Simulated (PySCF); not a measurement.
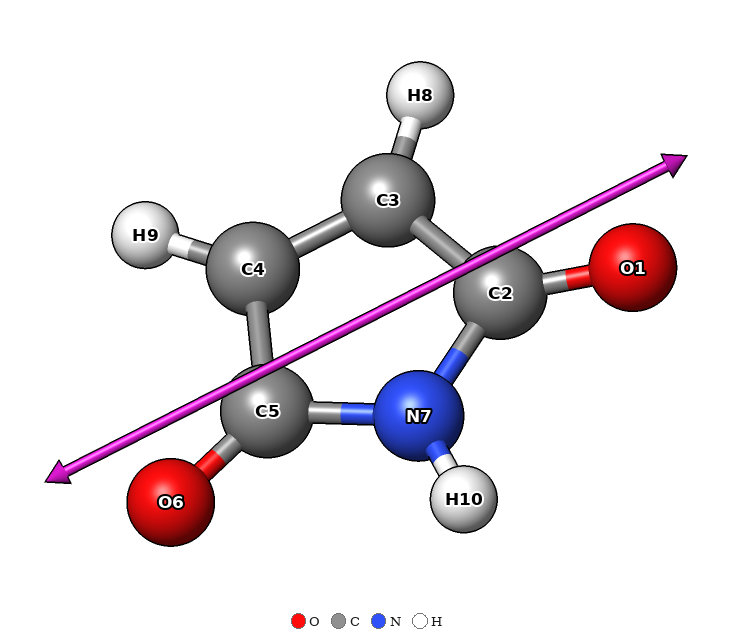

The double arrow shows the direction of the transition dipole to excited singlet state 4 (its length means nothing). The geometry was computed by an optimisation with PBE0-D3(BJ)/def2-SVP. No frequency run is at hand to confirm it as a minimum. Method: TDDFT LC-wPBE/def2-SVPD, vertical, gas phase, core orbitals frozen in the response (PySCF 2.14.0).

**How is the transition polarised?**

In the molecular plane, nearly parallel to the C3–C4 bond.

**Where does the transition lie, and how strong is it?**

6.39 eV (194 nm), oscillator strength 0.48, mainly HOMO−2 → LUMO (weight 0.69); transition dipole 4.47 D.

Timing: the TDDFT LC-wPBE/def2-SVPD run behind this (10 atoms in its input) needed 5 min of wall time on one thread (processor not recorded).
